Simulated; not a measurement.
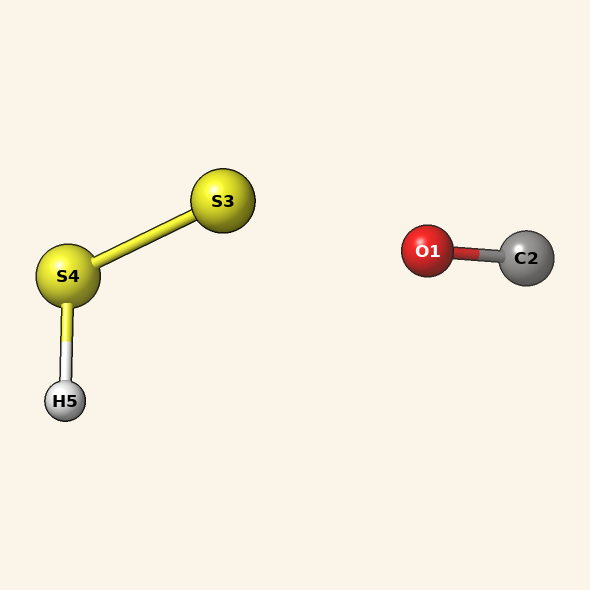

The atoms are numbered. Charge +1, singlet. Computed geometry: PBE0-D4/def2-TZVP optimisation. No frequency run is at hand to confirm it as a minimum.

Which atoms are bonded, and how long are the bonds?

```
 bond  length (Å)
O1–C2       1.131
S3–S4       1.870
S4–H5       1.370
```

Run time: the PBE0-D4/def2-TZVP run behind this (5 atoms in its input) took 12 s (wall time) on 2 threads of Arm Neoverse V2. The host was shared, so the time is rough. The program was a development build.
